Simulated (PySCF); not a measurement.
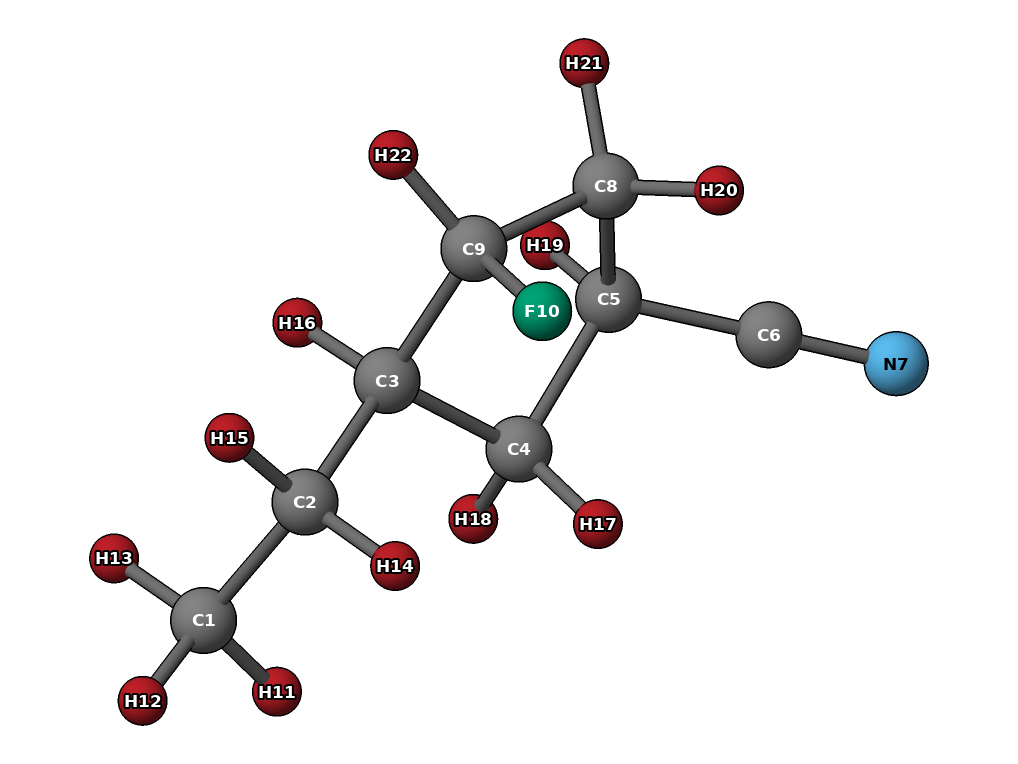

The questions are on isotropic NMR shieldings of the H atoms. The computed structure is the end point of a GFN2-xTB optimisation. No frequency run is at hand to confirm it as a minimum. Properties computed with GIAO PBE0/pcSseg-1 NMR shielding, non-relativistic, gas phase (PySCF 2.14.0).

Which H atom is the most shielded (lowest chemical shift)?

H13 (30.91 ppm).

Which H atom is the least shielded (highest chemical shift)?

H22 (26.72 ppm).

How wide is the range of H shifts?

4.19 ppm.

List the isotropic NMR shieldings of the H atoms.

```
atom  σ (ppm)
 H11    30.69
 H12    30.35
 H13    30.91
 H14    30.11
 H15    29.98
 H16    30.37
 H17    29.98
 H18    29.46
 H19    29.30
 H20    29.34
 H21    29.07
 H22    26.72
```

Time and hardware: the PBE0/pcSseg-1 NMR shielding run behind this (22 atoms in its input) took 43 s of wall time on one thread of Arm Neoverse V2, with a peak memory of 1 GiB. The host was shared with other jobs, which can slow a run.
